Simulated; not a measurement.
# Geometry relaxation, with input and output: PbS (part 1 of 3)

PbS (Cmcm, 4 atoms in the cell), computed with DFT, PBE, plane waves, PAW, no spin polarisation.

The structure was built on a prototype by a generator; it need not be a known phase. Figures and captions count atoms from 1; the log counts them from 0 in places.

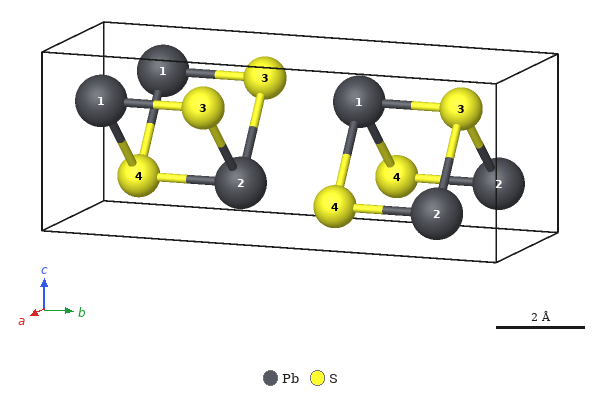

Fig. 1: The starting structure (ball-and-stick view of the cell 2 times as large as that of the calculation, set on its symmetry axes, seen slightly off an axis; atoms are numbered from 1 in the order of the input).

### Key numbers

- outcome: converged
- space group (tolerance 0.01 Å): Cmcm (63)
- electrons treated: 40
- free energy: −25616.9304 eV
- Fermi energy: 7.940 eV
- gap on the k-point mesh: 1.42 eV
- pressure: 0.07 GPa
- final volume: 108.44 Å³
- largest force (length of the vector) at the end: 0.005 eV/Å
- final cell: a = 6.367 Å, b = 6.367 Å, c = 4.323 Å, α = 90.00°, β = 90.00°, γ = 141.78°
- hardware: 1 thread of Intel Xeon (Granite Rapids), 192 GiB of memory available, shared host
- wall time: 63 s
- peak memory: 0.41 GiB

### Notes

These settings are looser than, or depart from, a standard set-up, so the numbers are not reference values for this system. The k-point mesh is coarse (a preliminary or cheap run), so energies and forces are approximate. Warnings of the run: the cutoff is below the recommended one. Spin–orbit coupling is left out, which matters for Pb.

### The input
```yaml
crystal:
  lattice:
    - [1.99, -5.555, 0.0]
    - [1.99, 5.555, 0.0]
    - [0.0, 0.0, 4.16]
  atoms:
    - { symbol: Pb, position: [0.86943665, 0.13056335, 0.75] }
    - { symbol: Pb, position: [0.13056335, 0.86943665, 0.25] }
    - { symbol: S, position: [0.64520291, 0.35479709, 0.75] }
    - { symbol: S, position: [0.35479709, 0.64520291, 0.25] }
basis:
  ecutwfc: 240.0
kpoints:
  mp_grid: { grid: [6, 6, 6] }
hamiltonian:
  xc: pbe
scf:
  occupations: { method: gaussian, width: 0.1 }
output:
  forces: true
  stress: true
  eigenvalues: true
relax:
  adjacent_minimum: "off"
  f_tol: 0.05
  max_steps: 80
  cell: { stress_tol: 0.5 }
```

Command:
```bash
dft run input.yaml --threads 1 --pin off --max-ram 2560MiB --backend cpu --events-out ev --progress --plain --runs-dir out
```

### The program's output
```
Warning: basis.ecutwfc = 240 eV is below the records' recommended 420 eV, and the density's cutoff is lower with it unless basis.ecutrho_ratio is high enough to keep the records' density cutoff: compare with a run at a higher cutoff
Engine: dft, x86_64-unknown-linux-gnu
Pseudopotentials: kind: paw
Pseudopotential: Pb, paw, valence charge 14, recommended cutoff 420 eV (normal), Pb.paw
Pseudopotential: S, paw, valence charge 6, recommended cutoff 420 eV (normal), S.paw
Functional definition: PBE
  parameter kappa = 0.804
  parameter beta = 0.06672455060314922
  exchange = pbe_x(kappa = kappa, mu = beta*pi^2/3)
  correlation = pbe_c(beta = beta)
Crystal: 4 atoms, lattice volume = 91.973 Å³
Basis set: ecut = 240 eV, 789 PW (Γ), exchange–correlation on 60×60×48 points (8 copies of the dense FFT grid, shifted against one another)
Bands: 24, of which v1, the nominal top of the filled ones, is band 20 counted from 1 (19 counted from 0)
Symmetry: 8 space group operations
Space group: Cmcm (ITA 63), of the structure as read, at distance tolerance 4.5e-5 Å
k-points: 52 of 216
Non-local potential: Pb, projectors of the file, l = 0: 2, l = 1: 2, l = 2: 2, l = 3: 2
Non-local potential: S, projectors of the file, l = 0: 2, l = 1: 2, l = 2: 2
PAW form: soft (Blöchl's): semilocal exchange-correlation on the pseudo side does not see the compensation charge
PAW one-centre angular grid: Pb, 590 points (default); XC on 64 Gauss nodes
PAW one-centre angular grid: S, 110 points (default); XC on 64 Gauss nodes
Initial density: superposition of atomic densities (neutral atoms: chi_scale 0, normalization atom), corrected by the library's trained network
Initial wavefunctions: pseudopotential atomic-orbital guess
Functional: x = pbe(κ = 0.804, μ = 0.2195149727645171), c = pbe(β = 0.06672455060314922)
SCF iter   1: F=—  HF=-25616.307662 eV  |F-HF|=—  |Δ(HF+E_count)|=         —  Δρ=1.80e-2  dr2=1.33e-1  ethr=1.77e-3  ⟨swp⟩=6.8  Hψ=6377  notcnv=0
preconditioner: auto → Resta (q_TF=auto, 2.375 Å⁻¹)  ε∞=3.9  [insulator: Δε(μ)=1.247 eV  Ē_g=14.441 eV  σ=0.100 eV  W_gap=1.00  n_scr=26 (ndim 8)  ℏωp=24.5 eV  f_vac=0.000  D(μ)=0.00/eV (n_scr^D=0)  ε∞_Penn≈3.9]
SCF iter   2: F=—  HF=-25616.262235 eV  |F-HF|=—  |Δ(HF+E_count)|=   4.54e-2  Δρ=8.06e-3  dr2=2.13e-2  ethr=3.33e-4  ⟨swp⟩=2.2  Hψ=2751  notcnv=0
SCF iter   3: F=—  HF=-25616.258524 eV  |F-HF|=—  |Δ(HF+E_count)|=   3.71e-3  Δρ=1.20e-3  dr2=4.56e-4  ethr=5.33e-5  ⟨swp⟩=2.0  Hψ=2015  notcnv=0
SCF iter   4: F=—  HF=-25616.258801 eV  |F-HF|=—  |Δ(HF+E_count)|=   2.77e-4  Δρ=1.89e-4  dr2=2.86e-5  ethr=1.14e-6  ⟨swp⟩=2.0  Hψ=1711  notcnv=0
SCF iter   5: F=—  HF=-25616.258855 eV  |F-HF|=—  |Δ(HF+E_count)|=   5.36e-5  Δρ=3.60e-5  dr2=1.06e-6  ethr=7.15e-8  ⟨swp⟩=2.2  Hψ=1769  notcnv=0
SCF iter   6: F=—  HF=-25616.258856 eV  |F-HF|=—  |Δ(HF+E_count)|=   8.06e-7  Δρ=9.07e-6  dr2=1.16e-7  ethr=2.50e-10  ⟨swp⟩=7.2  Hψ=6595  notcnv=0
SCF iter   7: F=-25616.258856 eV  HF=-25616.258856 eV  |F-HF|=1.12e-9  |Δ(HF+E_count)|=   2.94e-8  Δρ=2.81e-6  dr2=1.19e-8  ethr=2.50e-10  ⟨swp⟩=4.3  Hψ=4177  notcnv=0
SCF 1 converged in 7 iterations: F = -25616.258856 eV  dr2 = 1.19e-8
  greatest PAW one-centre occupation: 1.000 electrons in one spin orbital (limit 2), on the Pb atom at site 1 (counted from 0), in its partial waves of l = 2
relax step   1: F+E_penalty+E_count = -25616.25885574 eV  Δ(F+E_penalty+E_count) = +0.000e0 eV  max|allowed force component| = 1.718e0 eV/Å  Δτ_max = 0.0000 Å  P = +13.014 GPa  Ω = 91.973 Å³  (7 SCF iters, dr2 threshold 1.00e-7 eV, accepted)
Crystal: 4 atoms, lattice volume = 104.585 Å³
Basis set: ecut = 240 eV, 897 PW (Γ), exchange–correlation on 60×60×48 points (8 copies of the dense FFT grid, shifted against one another)
Initial density: handed on by an earlier stage of this run
Initial wavefunctions: those handed on with the density
iter 1 solved again at ethr=4.20e-4 eV; its pass at ethr=3.10e-3 eV (dr2=1.68e-1 eV) is discarded
SCF iter   1: F=—  HF=-25614.127506 eV  |F-HF|=—  |Δ(HF+E_count)|=         —  Δρ=1.44e-2  dr2=1.66e-1  ethr=4.20e-4  ⟨swp⟩=1.0  Hψ=7954  notcnv=0
preconditioner: auto → Resta (q_TF=auto, 2.324 Å⁻¹)  ε∞=3.7  [insulator: Δε(μ)=1.344 eV  Ē_g=14.058 eV  σ=0.100 eV  W_gap=1.00  n_scr=26 (ndim 8)  ℏωp=23.0 eV  f_vac=0.001  D(μ)=0.00/eV (n_scr^D=0)  ε∞_Penn≈3.7]
SCF iter   2: F=—  HF=-25614.088098 eV  |F-HF|=—  |Δ(HF+E_count)|=   3.94e-2  Δρ=6.55e-3  dr2=3.20e-2  ethr=4.14e-4  ⟨swp⟩=3.0  Hψ=2409  notcnv=0
SCF iter   3: F=—  HF=-25614.086287 eV  |F-HF|=—  |Δ(HF+E_count)|=   1.81e-3  Δρ=1.29e-3  dr2=1.66e-3  ethr=7.99e-5  ⟨swp⟩=2.0  Hψ=2242  notcnv=0
SCF iter   4: F=—  HF=-25614.087345 eV  |F-HF|=—  |Δ(HF+E_count)|=   1.06e-3  Δρ=3.84e-4  dr2=2.45e-4  ethr=4.16e-6  ⟨swp⟩=2.0  Hψ=1582  notcnv=0
SCF iter   5: F=—  HF=-25614.087801 eV  |F-HF|=—  |Δ(HF+E_count)|=   4.57e-4  Δρ=9.06e-5  dr2=7.44e-6  ethr=6.13e-7  ⟨swp⟩=2.0  Hψ=1753  notcnv=0
SCF iter   6: F=—  HF=-25614.087814 eV  |F-HF|=—  |Δ(HF+E_count)|=   1.27e-5  Δρ=2.07e-5  dr2=4.48e-7  ethr=1.86e-8  ⟨swp⟩=2.1  Hψ=1798  notcnv=0
SCF iter   7: F=-25614.087815 eV  HF=-25614.087815 eV  |F-HF|=2.62e-8  |Δ(HF+E_count)|=   7.21e-7  Δρ=4.16e-6  dr2=2.00e-8  ethr=1.00e-9  ⟨swp⟩=5.3  Hψ=5084  notcnv=0
SCF 2 converged in 7 iterations: F = -25614.087815 eV  dr2 = 2.00e-8
  greatest PAW one-centre occupation: 1.014 electrons in one spin orbital (limit 2), on the Pb atom at site 1 (counted from 0), in its partial waves of l = 2
relax step   2: F+E_penalty+E_count = -25614.08781466 eV  Δ(F+E_penalty+E_count) = +2.171e0 eV  max|allowed force component| = 1.347e-1 eV/Å  Δτ_max = 0.0898 Å  P = -21.897 GPa  Ω = 104.585 Å³  energy of the carried Pulay correction = -1.935e0 eV  (7 SCF iters, dr2 threshold 4.00e-7 eV, rejected (line search))
[... from here on the SCF iterations and repeated set-up lines of each step are left out, up to the last step ...]
SCF 3 converged in 7 iterations: F = -25615.988783 eV  dr2 = 2.34e-9
relax step   3: F+E_penalty+E_count = -25615.98878300 eV  Δ(F+E_penalty+E_count) = +2.701e-1 eV  max|allowed force component| = 4.634e-1 eV/Å  Δτ_max = 0.0965 Å  P = +0.126 GPa  Ω = 95.741 Å³  energy of the carried Pulay correction = -6.052e-1 eV  (7 SCF iters, accepted)
SCF 4 converged in 5 iterations: F = -25615.738461 eV  dr2 = 1.07e-7
relax step   4: F+E_penalty+E_count = -25615.73846111 eV  Δ(F+E_penalty+E_count) = +2.503e-1 eV  max|allowed force component| = 3.843e-1 eV/Å  Δτ_max = 0.0300 Å  P = -3.493 GPa  Ω = 97.405 Å³  energy of the carried Pulay correction = -8.646e-1 eV  (5 SCF iters, dr2 threshold 4.00e-7 eV, accepted)
SCF 5 converged in 5 iterations: F = -25616.007813 eV  dr2 = 6.92e-8
relax step   5: F+E_penalty+E_count = -25616.00781344 eV  Δ(F+E_penalty+E_count) = -2.694e-1 eV  max|allowed force component| = 2.732e-1 eV/Å  Δτ_max = 0.0273 Å  P = -0.286 GPa  Ω = 95.922 Å³  energy of the carried Pulay correction = -6.336e-1 eV  (5 SCF iters, dr2 threshold 4.00e-7 eV, accepted)
SCF 6 converged in 5 iterations: F = -25616.075998 eV  dr2 = 4.91e-8
relax step   6: F+E_penalty+E_count = -25616.07599794 eV  Δ(F+E_penalty+E_count) = -6.818e-2 eV  max|allowed force component| = 1.201e-1 eV/Å  Δτ_max = 0.0188 Å  P = +0.306 GPa  Ω = 95.544 Å³  energy of the carried Pulay correction = -5.740e-1 eV  (5 SCF iters, dr2 threshold 4.00e-7 eV, accepted)
SCF 7 converged in 5 iterations: F = -25616.077123 eV  dr2 = 3.68e-8
relax step   7: F+E_penalty+E_count = -25616.07712255 eV  Δ(F+E_penalty+E_count) = -1.125e-3 eV  max|allowed force component| = 4.014e-2 eV/Å  Δτ_max = 0.0205 Å  P = +0.153 GPa  Ω = 95.565 Å³  energy of the carried Pulay correction = -5.774e-1 eV  (5 SCF iters, dr2 threshold 4.00e-7 eV, accepted)
SCF 8 converged in 4 iterations: F = -25616.065172 eV  dr2 = 6.52e-8
relax step   8: F+E_penalty+E_count = -25616.06517177 eV  Δ(F+E_penalty+E_count) = +1.195e-2 eV  max|allowed force component| = 1.685e-2 eV/Å  Δτ_max = 0.0062 Å  P = -0.031 GPa  Ω = 95.646 Å³  energy of the carried Pulay correction = -5.901e-1 eV  (4 SCF iters, dr2 threshold 4.00e-7 eV, accepted)
SCF 9 converged in 7 iterations: F = -25616.715979 eV  dr2 = 4.30e-10
relax step   9: F+E_penalty+E_count = -25616.71597910 eV  Δ(F+E_penalty+E_count) = -6.508e-1 eV  max|allowed force component| = 4.910e-2 eV/Å  Δτ_max = 0.0000 Å  P = +5.792 GPa  Ω = 95.646 Å³  stress off target by 5.89e0 GPa  SCF on the basis re-selected at this cell (its energy is not comparable with the rows above)  (7 SCF iters)
SCF 10 converged in 5 iterations: F = -25616.402661 eV  dr2 = 1.50e-7
relax step  10: F+E_penalty+E_count = -25616.40266051 eV  Δ(F+E_penalty+E_count) = +3.133e-1 eV  max|allowed force component| = 2.451e-2 eV/Å  Δτ_max = 0.0176 Å  P = +2.384 GPa  Ω = 97.999 Å³  energy of the carried Pulay correction = -3.740e-1 eV  (5 SCF iters, dr2 threshold 4.00e-7 eV, accepted)
SCF 11 converged in 5 iterations: F = -25616.147308 eV  dr2 = 6.75e-8
relax step  11: F+E_penalty+E_count = -25616.14730767 eV  Δ(F+E_penalty+E_count) = +2.554e-1 eV  max|allowed force component| = 4.603e-2 eV/Å  Δτ_max = 0.0026 Å  P = -0.108 GPa  Ω = 99.619 Å³  energy of the carried Pulay correction = -6.410e-1 eV  (5 SCF iters, dr2 threshold 4.00e-7 eV, accepted)
SCF 12 converged in 7 iterations: F = -25616.828342 eV  dr2 = 5.38e-10
relax step  12: F+E_penalty+E_count = -25616.82834248 eV  Δ(F+E_penalty+E_count) = -6.810e-1 eV  max|allowed force component| = 8.666e-2 eV/Å  Δτ_max = 0.0000 Å  P = +3.109 GPa  Ω = 99.619 Å³  stress off target by 3.50e0 GPa  SCF on the basis re-selected at this cell (its energy is not comparable with the rows above)  (7 SCF iters)
SCF 13 converged in 5 iterations: F = -25616.516347 eV  dr2 = 1.55e-7
relax step  13: F+E_penalty+E_count = -25616.51634711 eV  Δ(F+E_penalty+E_count) = +3.120e-1 eV  max|allowed force component| = 6.950e-2 eV/Å  Δτ_max = 0.0163 Å  P = +1.199 GPa  Ω = 101.847 Å³  energy of the carried Pulay correction = -3.450e-1 eV  (5 SCF iters, dr2 threshold 4.00e-7 eV, accepted)
SCF 14 converged in 5 iterations: F = -25616.263985 eV  dr2 = 9.07e-8
relax step  14: F+E_penalty+E_count = -25616.26398541 eV  Δ(F+E_penalty+E_count) = +2.524e-1 eV  max|allowed force component| = 3.342e-3 eV/Å  Δτ_max = 0.0215 Å  P = +0.001 GPa  Ω = 103.424 Å³  energy of the carried Pulay correction = -6.045e-1 eV  (5 SCF iters, dr2 threshold 4.00e-7 eV, accepted)
SCF 15 converged in 7 iterations: F = -25616.890443 eV  dr2 = 5.51e-10
relax step  15: F+E_penalty+E_count = -25616.89044312 eV  Δ(F+E_penalty+E_count) = -6.265e-1 eV  max|allowed force component| = 3.883e-2 eV/Å  Δτ_max = 0.0000 Å  P = +1.319 GPa  Ω = 103.424 Å³  stress off target by 2.11e0 GPa  SCF on the basis re-selected at this cell (its energy is not comparable with the rows above)  (7 SCF iters)
SCF 16 converged in 5 iterations: F = -25616.596448 eV  dr2 = 8.14e-8
relax step  16: F+E_penalty+E_count = -25616.59644786 eV  Δ(F+E_penalty+E_count) = +2.940e-1 eV  max|allowed force component| = 4.031e-3 eV/Å  Δτ_max = 0.0204 Å  P = +0.072 GPa  Ω = 105.473 Å³  energy of the carried Pulay correction = -3.049e-1 eV  (5 SCF iters, dr2 threshold 4.00e-7 eV, accepted)
SCF 17 converged in 5 iterations: F = -25616.561165 eV  dr2 = 1.75e-8
relax step  17: F+E_penalty+E_count = -25616.56116520 eV  Δ(F+E_penalty+E_count) = +3.528e-2 eV  max|allowed force component| = 1.506e-2 eV/Å  Δτ_max = 0.0029 Å  P = -0.082 GPa  Ω = 105.669 Å³  energy of the carried Pulay correction = -3.352e-1 eV  (5 SCF iters, dr2 threshold 4.00e-7 eV, rejected (line search))
SCF 18 converged in 6 iterations: F = -25616.578704 eV  dr2 = 2.76e-10
relax step  18: F+E_penalty+E_count = -25616.57870360 eV  Δ(F+E_penalty+E_count) = +1.774e-2 eV  max|allowed force component| = 5.894e-3 eV/Å  Δτ_max = 0.0010 Å  P = +0.004 GPa  Ω = 105.593 Å³  energy of the carried Pulay correction = -3.235e-1 eV  (6 SCF iters, accepted)
SCF 19 converged in 6 iterations: F = -25616.910392 eV  dr2 = 1.86e-9
relax step  19: F+E_penalty+E_count = -25616.91039158 eV  Δ(F+E_penalty+E_count) = -3.317e-1 eV  max|allowed force component| = 2.575e-2 eV/Å  Δτ_max = 0.0000 Å  P = +0.581 GPa  Ω = 105.593 Å³  stress off target by 1.39e0 GPa  SCF on the basis re-selected at this cell (its energy is not comparable with the rows above)  (6 SCF iters)
SCF 20 converged in 5 iterations: F = -25616.680815 eV  dr2 = 9.47e-8
relax step  20: F+E_penalty+E_count = -25616.68081457 eV  Δ(F+E_penalty+E_count) = +2.296e-1 eV  max|allowed force component| = 6.306e-2 eV/Å  Δτ_max = 0.0269 Å  P = -0.125 GPa  Ω = 107.202 Å³  energy of the carried Pulay correction = -2.330e-1 eV  (5 SCF iters, dr2 threshold 4.00e-7 eV, accepted)
SCF 21 converged in 5 iterations: F = -25616.744831 eV  dr2 = 5.14e-8
relax step  21: F+E_penalty+E_count = -25616.74483128 eV  Δ(F+E_penalty+E_count) = -6.402e-2 eV  max|allowed force component| = 8.632e-3 eV/Å  Δτ_max = 0.0150 Å  P = -0.020 GPa  Ω = 106.772 Å³  energy of the carried Pulay correction = -1.700e-1 eV  (5 SCF iters, dr2 threshold 2.49e-7 eV, accepted)
SCF 22 converged in 6 iterations: F = -25616.911172 eV  dr2 = 7.60e-10
```
